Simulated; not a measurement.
## Electronic structure of Be$_{3}$ZnSe$_{4}$ in real space

Input

```
crystal:
  lattice:
    - [-2.6605535273, 2.6605535273, 5.2997565988]
    - [2.6605535273, -2.6605535273, 5.2997565988]
    - [2.6605535273, 2.6605535273, -5.2997565988]
  atoms:
    - { symbol: Be, position: [0.5, 0.5, 0.0] }
    - { symbol: Be, position: [0.75, 0.25, 0.5] }
    - { symbol: Be, position: [0.25, 0.75, 0.5] }
    - { symbol: Zn, position: [0.0, 0.0, 0.0] }
    - { symbol: Se, position: [0.1349975428, 0.1349975428, 0.5331076857] }
    - { symbol: Se, position: [0.6018898571, 0.6018898571, 0.4668923143] }
    - { symbol: Se, position: [0.3981101429, 0.8650024572, 0.0] }
    - { symbol: Se, position: [0.8650024572, 0.3981101429, 0.0] }
basis:
  ecutwfc: 420
kpoints:
  mp_grid: { grid: [6, 6, 6] }
hamiltonian:
  xc: pbe
scf:
  occupations: { method: fixed }
output:
  forces: true
  stress: true
  eigenvalues: true
  write_density: true
  write_potential: true
  elf: true
  volumetric_format: npy
relax:
  adjacent_minimum: "off"
  f_tol: 0.001
  max_steps: 60
  cell: { stress_tol: 0.01 }
```

Run with:

```sh
dft run input.yaml --threads 3 --pin off --max-ram 7680MiB --backend cpu --events-out ev --progress --plain --runs-dir out
```

Below, planes, directions and counts refer to the conventional cell (a = 5.32 Å, b = 5.32 Å, c = 10.60 Å, α = 90.00°, β = 90.00°, γ = 90.00°).

The fields are those of the relaxed geometry.

Space group I-42m; a generated structure, not necessarily the stable one.

These are results of DFT PBE, scalar-relativistic, plane waves, PAW, not measurements.

In a PAW calculation such maps are meaningful between the atoms, not at the nuclei.

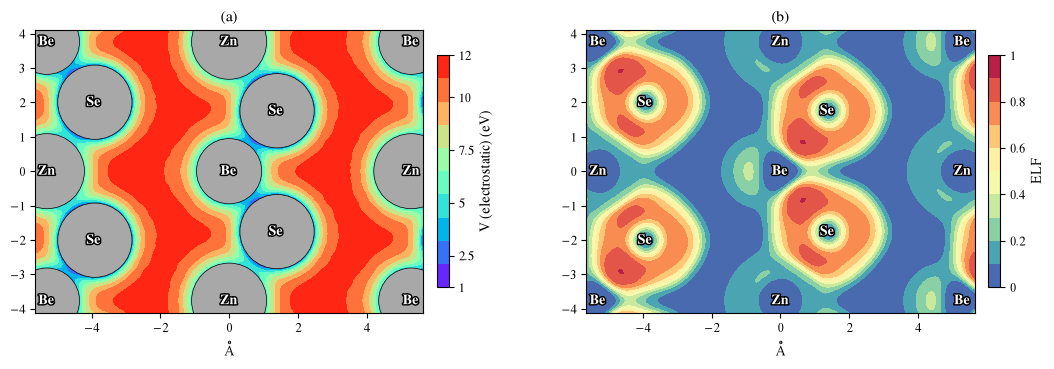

Figure 1. (a) electrostatic potential (local pseudopotential plus Hartree) felt by an electron; (b) electron localisation function on the (110) plane of the conventional cell. Grey discs cover the atomic cores in the potential map.

Q: Describe what can be read from this map.

A:
- The plane passes through Be, Zn and Se nuclei.
- Be–Se (2.24 Å): the ELF peaks at about 0.90 between the atoms; a polar covalent bond.
- Zn–Se (2.44 Å): the ELF is about 0.60 at the midpoint.
- Outside the cores the potential energy rises away from the atoms and is highest about 2.2 Å from the nearest atoms; its zero is arbitrary.

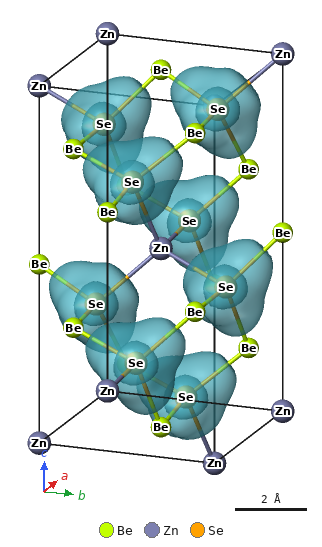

Figure 2. Isosurface of the electron localisation function at 0.7 (cyan), seen at an oblique angle. Only the valence region is drawn (cores and ρ < 0.01 e/Å³ removed). Sticks mark near contacts.

Q: Identify the bonds, lone pairs and shells in this picture.

A: The surface consists of eight regions wrapped around Se (the valence shell of each), counted in one cell of 16 atoms. Regions shared between cells count once.

Q: Does the calculation make it a metal, or give it a gap?

A: It is gapped, with a Kohn–Sham gap of 2.7 eV on the k-point mesh, an upper bound to the gap of this method.

The PBE cell relaxation behind this (8 atoms in its input) took 12 s on 3 threads of Intel Xeon 6975P-C (Granite Rapids), with a peak memory of 0.6 GiB. The host was shared with other jobs. The program was a development build.
